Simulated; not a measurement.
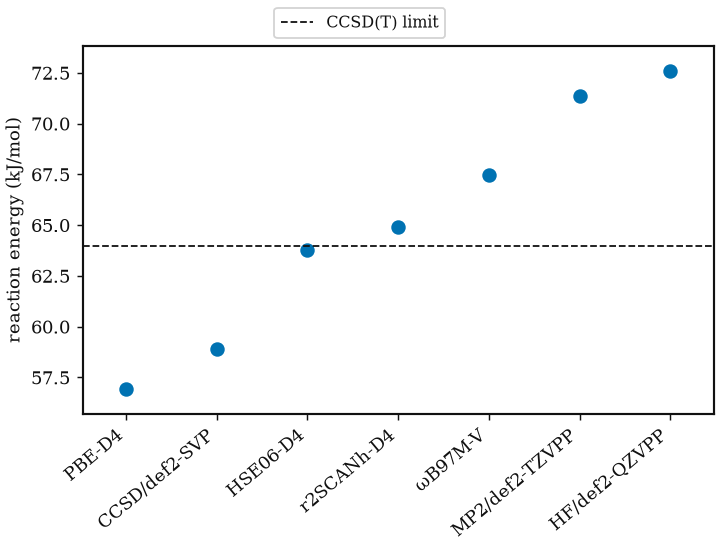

Electronic reaction energy of CH₄BrIn ([CH3][InH][Br]) + Si₂H₅O₂F (O[SiH2][SiH](O)F) → InH₂OBr ([OH][InH][Br]) + CH₇FOSi₂ (C[SiH](F)[SiH2]O) (SMILES in brackets) at several levels (functionals in def2-TZVPP unless a basis is named), isolated molecules at PBE0-D4 triple-zeta geometries, minima by their frequencies, no zero-point or thermal terms. The line is frozen-core CCSD(T) at the basis limit (MP2 extrapolated from triple and quadruple zeta, plus CCSD(T) less MP2 in a smaller set). The distance of CCSD/def2-SVP and MP2/def2-TZVPP to the limit includes basis error. Core potentials past Kr. The limit lies 4.5 kJ/mol from CCSD(T)/def2-TZVPP, so the line itself is uncertain by a part of that.

**What do zero-point energy and temperature add?**

Zero-point change −1.6 kJ/mol; at 298.15 K and 1 bar the CCSD(T) limit plus thermal terms gives an enthalpy of reaction of 62.5 and a free energy of 63.9 kJ/mol (harmonic PBE0-D4 modes, ideal gas).

**Give the values.**

| level | kJ/mol | less CCSD(T) limit |
| --- | --- | --- |
| PBE-D4 | 56.9 | −7.0 |
| CCSD/def2-SVP | 58.9 | −5.1 |
| HSE06-D4 | 63.8 | −0.2 |
| r2SCANh-D4 | 64.9 | 0.9 |
| ωB97M-V | 67.5 | 3.5 |
| MP2/def2-TZVPP | 71.4 | 7.4 |
| HF/def2-QZVPP | 72.6 | 8.6 |
| CCSD(T) limit | 64.0 | 0.0 |

Caveats: no scalar relativity up to krypton; outer-core shells are correlated without core-valence functions, which makes the correlated values less sure; spin-orbit coupling is left out, and with In it can shift these values; one conformer of each flexible molecule.
